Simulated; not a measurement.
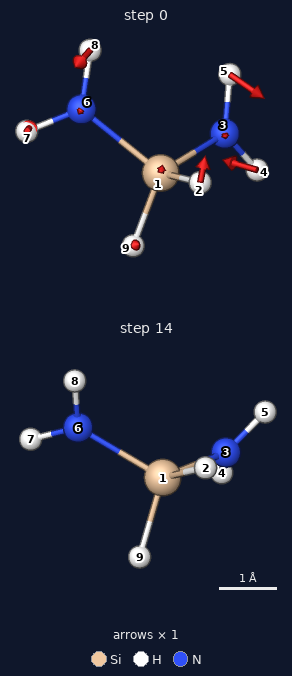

The structure of SiN$_{2}$H$_{6}$ before (top) and after (bottom) a relaxation, at one scale. The red arrows give the displacements, at their true length.

The picture is a ball-and-stick view, seen at a tilt.

The run prepares the start of a later molecular dynamics calculation, from a guessed geometry.

The calculation used RKS PBE0-D4/6-31G.

Input file:
```yaml
crystal:
  periodic: [false, false, false]
  atoms:
    - { symbol: Si, position_ang: [0.0, 0.0, 0.0] }
    - { symbol: H, position_ang: [0.0, 0.0, 1.46] }
    - { symbol: "N", position_ang: [1.7163, 0.0, -0.6061] }
    - { symbol: H, position_ang: [2.2145, -0.918, -0.7868] }
    - { symbol: H, position_ang: [2.2175, 0.918, -0.7783] }
    - { symbol: "N", position_ang: [-0.8572, 1.4851, -0.6061] }
    - { symbol: H, position_ang: [-1.8773, 1.43, -0.8888] }
    - { symbol: H, position_ang: [-0.3367, 2.4058, -0.6766] }
    - { symbol: H, position_ang: [-0.6877, -1.1914, -0.4862] }
basis:
  gaussian: { orbitals: "6-31G" }
hamiltonian:
  xc: pbe0
  dispersion: d4
relax:
  f_tol: 0.02
  max_steps: 40
```

Command:
```bash
dft run input.yaml --threads 1 --pin off --max-ram 2048MiB --backend cpu --events-out ev --progress --plain --runs-dir out
```

What changed between the two?

Answer. The largest move after the best rigid fit is that of H5, 0.79 Å. Largest moves by element: H 0.79 Å, Si 0.15 Å, N 0.11 Å. Some distances before and after: Si1–N3 1.820 → 1.761 Å, N3–H4 1.060 → 1.007 Å, Si1–H2 1.460 → 1.503 Å. Bond angles that change, for instance: N3–Si1–N6 109.5° → 120.9°, H4–N3–H5 120.0° → 114.1°, H2–Si1–H9 109.5° → 115.0°. Among other motions, groups turn about Si1–N3 by about 60°, Si1–N6 by about 55°. After 11 accepted moves (14 points after the start) the energy has fallen by 15.9 kcal/mol. The largest force component goes from 2.2 to 0.015 eV/Å. The line search rejected the trial steps at points 9, 11, 13 of the run, counted from 0. The forces were under the threshold at step 8 (counted from 0), but the run went on from there. The run took 14 s on 1 thread of AMD EPYC 9R45 96-Core Processor (Zen 5) (shared host), peak memory 0.12 GiB.

Limits of the set-up: the basis has no polarisation functions, which atoms past neon need.
